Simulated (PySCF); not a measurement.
## EPR calculation, with input and output: Si$_{2}$H$_{6}$O$_{3}$F

Si$_{2}$H$_{6}$O$_{3}$F, multiplicity 2, computed with UKS B3LYP, pcH-1 on F H O Si, non-relativistic, mean-field spin-orbit, GIAO (PySCF 2.14.0).

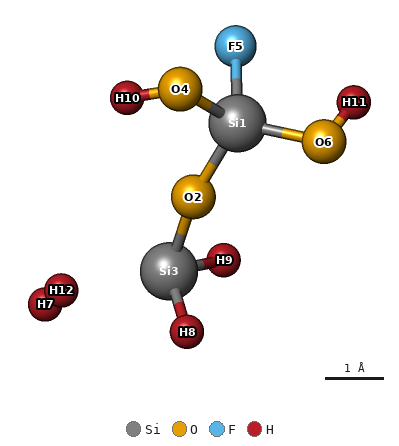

Figure 1. The input geometry (ball-and-stick view, seen at a tilt; atoms are numbered from 1 in the order of the input).

Key numbers:

```json
{"quantity": "outcome", "value": "converged"}
{"quantity": "total energy", "value": "−908.305000 hartree"}
{"quantity": "⟨S²⟩", "value": "0.751"}
{"quantity": "isotropic g", "value": "2.0025"}
{"quantity": "hardware", "value": "1 CPU thread, shared host"}
{"quantity": "wall time", "value": "57 s"}
{"quantity": "peak memory", "value": "0.73 GiB"}
```

The input:
```
{"job": {"kind": "epr", "basis": "pcH-1"}, "charge": 0, "multiplicity": 2, "parts": [{"atoms": "0-10", "charge": 0, "multiplicity": 1}, {"atoms": "11-11", "charge": 0, "multiplicity": 2}]}
Si     1.103477     0.128537     0.827574
O     -0.306277    -0.077624     0.054526
Si    -1.744094     0.159961    -0.696769
O      1.687059    -1.399837     1.124964
F      0.908931     0.607080     2.425627
O      2.165729     1.076914     0.036313
H     -0.208869    -3.865741    -2.277027
H     -1.328256    -0.068480    -2.065952
H     -2.019048     1.603794    -0.273683
H      0.858506    -1.939153     1.311378
H      2.389572     1.732825     0.723884
H      0.519332    -4.019831    -2.354779
```

The first line tells a small driver script what to run in PySCF; the rest is the geometry in Å.

Launch command:
```bash
OMP_NUM_THREADS=1 python <driver script> task.json out
```

What the program printed:
```
UKS, coarse grid
  cycle   1  E = -907.98939143  |g| = 9.86e-01
  cycle   2  E = -907.45933543  |g| = 1.57e+00
  cycle   3  E = -908.29899678  |g| = 1.29e-01
  cycle   4  E = -908.30282412  |g| = 8.54e-02
  cycle   5  E = -908.30501457  |g| = 9.12e-03
  cycle   6  E = -908.30503863  |g| = 4.80e-03
  cycle   7  E = -908.30504482  |g| = 1.70e-03
  cycle   8  E = -908.30504676  |g| = 3.67e-04
UKS, final grid
  cycle   1  E = -908.30499989  |g| = 4.35e-04
  cycle   2  E = -908.30499981  |g| = 6.81e-04
  cycle   3  E = -908.30499995  |g| = 5.95e-05
  cycle   4  E = -908.30499995  |g| = 1.25e-05
E = -908.30499995 Eh   <S^2> = 0.7512 (exact 0.7500)
g shifts (ppm)      1          2          3
  rmc          -148       -148       -148
  gc             59         15         58
  oz_so       -1229        -49       2157
  total       -1318       -182       2067
hyperfine (MHz)  atom isotope    a_iso     a_fc   dipolar eigenvalues
    0  29Si      -9.67      -9.69     -2.47      1.17      1.30
    1   17O     -26.06     -25.96    -25.77     12.37     13.40
    2  29Si    -648.73    -649.73   -155.73     76.63     79.10
    3   17O       0.01       0.01     -0.15      0.05      0.09
    4   19F      -1.12      -1.11     -0.65      0.09      0.55
    5   17O      -2.05      -2.05     -1.21      0.60      0.62
    6    1H       0.03       0.03     -0.81     -0.76      1.57
    7    1H     142.33     142.32     -7.74      0.55      7.19
    8    1H     141.84     141.83     -6.98      0.09      6.89
    9    1H       0.16       0.16     -1.41     -1.22      2.62
   10    1H       0.32       0.32     -0.86     -0.56      1.42
   11    1H       0.22       0.22     -0.60     -0.57      1.16
```

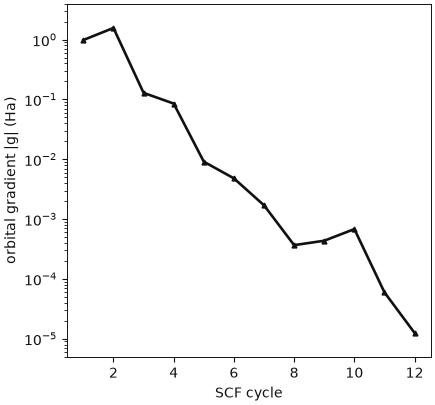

Figure 2. Convergence of the self-consistent field: orbital gradient |g| against the SCF cycle. All cycles printed in the log are drawn one after another.

Hardware: one thread of Arm Neoverse V1. The machine was shared with other jobs.
